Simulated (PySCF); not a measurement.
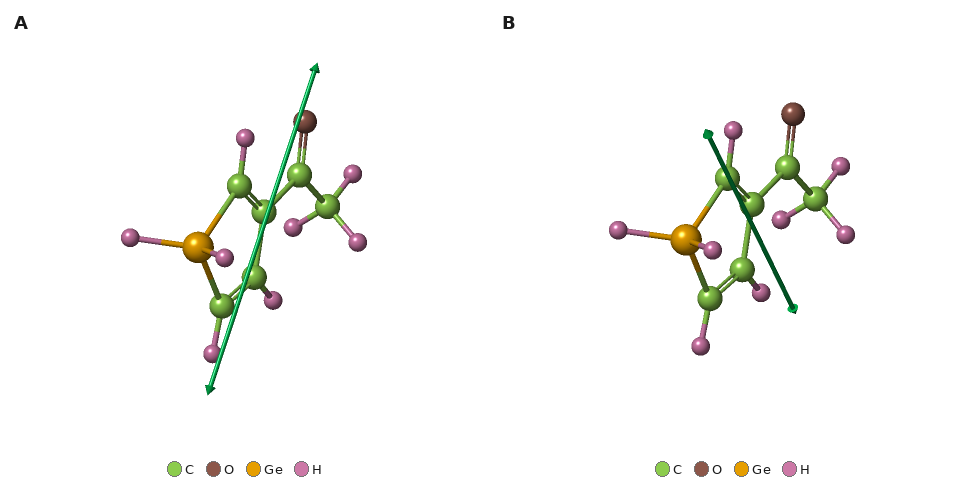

The double arrows show the directions of two transition dipoles from the ground state (lengths mean nothing). Computed geometry: PBE0-D3(BJ)/def2-SVP optimisation. No frequency run is at hand to confirm it as a minimum. Properties computed with TDDFT B3LYP/def2-SVPD, vertical, IEF-PCM acetone (non-equilibrium linear response), core orbitals frozen in the response (PySCF 2.14.0).

One belongs to singlet state 2 and one to singlet state 4. Which is which?

A: state 4, 5.36 eV (231 nm), oscillator strength 0.035, mainly HOMO → LUMO+1 (weight 0.74).
B: state 2, 3.85 eV (322 nm), oscillator strength 0.032, mainly HOMO → LUMO (weight 0.98).

The TDDFT B3LYP/def2-SVPD run behind this (16 atoms in its input) needed 44 s of wall time on one thread of Arm Neoverse V2, with a peak memory of 1.2 GiB. The host was shared with other jobs.
